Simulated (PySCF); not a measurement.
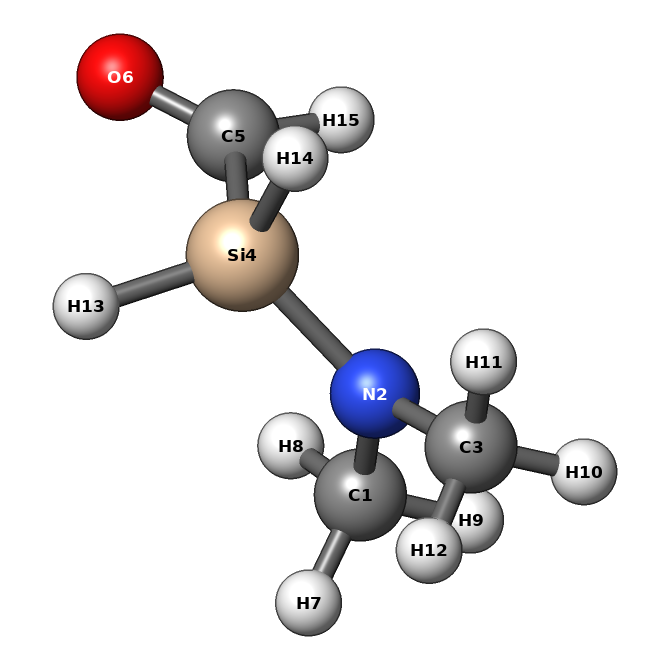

Every bond is drawn as one stick. Computed geometry: PBE0-D3(BJ)/def2-SVP optimisation. No frequency run is at hand to confirm it as a minimum. Method: PBE0/pcSseg-1 in methanol (IEF-PCM) (PySCF 2.14.0).

Which bond has the highest Mayer bond order?

Answer. C5–O6, 1.92, at a length of 1.206 Å.

List the Mayer bond orders of C1–N2, C1–H7, C1–H8, C1–H9, N2–C3, N2–Si4, C3–H10, C3–H11, C3–H12, Si4–C5, Si4–H13, Si4–H14, C5–O6, C5–H15.

```
   bond  Mayer order  length (Å)
  C1–N2         0.95       1.443
  C1–H7         0.96       1.109
  C1–H8         0.96       1.102
  C1–H9         0.96       1.106
  N2–C3         0.95       1.441
 N2–Si4         0.99       1.732
 C3–H10         0.96       1.106
 C3–H11         0.96       1.100
 C3–H12         0.96       1.109
 Si4–C5         0.82       1.933
Si4–H13         0.90       1.499
Si4–H14         0.94       1.494
  C5–O6         1.92       1.206
 C5–H15         0.89       1.130
```

Cost: the PBE0/pcSseg-1 NMR shielding run behind this (15 atoms in its input) took 49 s of wall time on one thread (processor not recorded).
